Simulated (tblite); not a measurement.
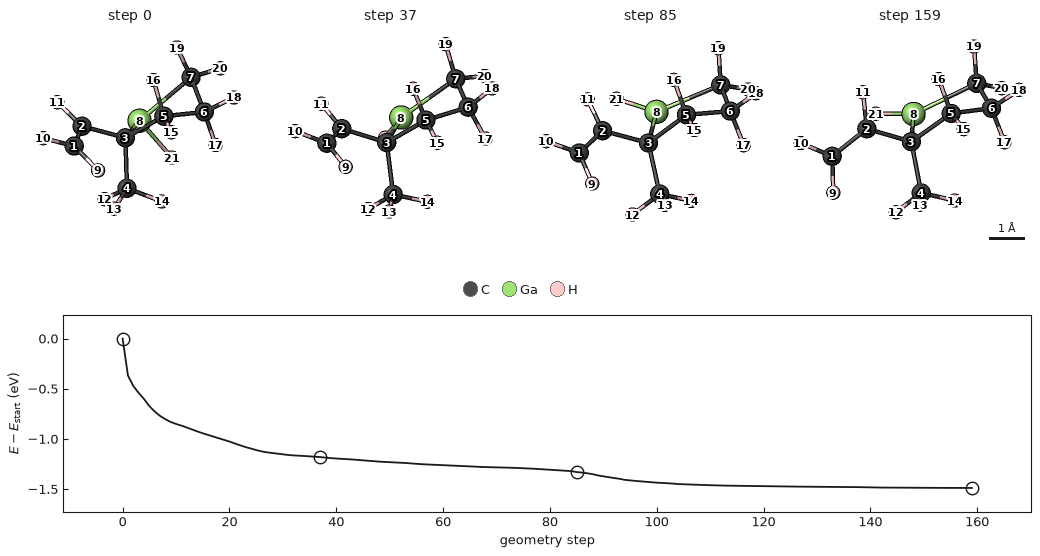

Frames of a relaxation of C$_{7}$H$_{13}$Ga, marked on the history of the run. A ball-and-stick model, seen from a free direction.

The calculation used GFN2-xTB geometry optimisation, gas phase in tblite. 

> Describe the path.

After 159 geometry steps the energy has fallen by 1.488 eV. The largest move after the best rigid fit is that of H21, 2.57 Å. By element the largest moves are H 2.57 Å, C 1.02 Å, Ga 0.31 Å. Near-neighbour distances that change, for instance: C3–Ga8 1.911 → 2.104 Å, Ga8–H21 1.676 → 1.626 Å, C3–C5 1.494 → 1.539 Å, C3–C4 1.483 → 1.528 Å. Among the angles between lasting bonds that change: C7–Ga8–H21 97.8° → 133.8°, C2–C3–Ga8 126.5° → 107.6°, C4–C3–Ga8 99.6° → 114.6°. Among other motions, torsion angles change about C2–C3 by about 65°, C6–C7 by about 20°. From step 0 to 37: H21 moves most (1.61 Å), energy −1.180 eV. From step 37 to 85: H21 moves most (1.42 Å), energy −0.149 eV. From step 85 to 159: H9 moves most (1.18 Å), energy −0.158 eV.

Time and hardware: the GFN2-xTB geometry optimisation behind this (21 atoms in its input) took 2.3 s of wall time on one thread of Arm Neoverse N1, with a peak memory of 0.18 GiB. The host was shared, so the time is rough.
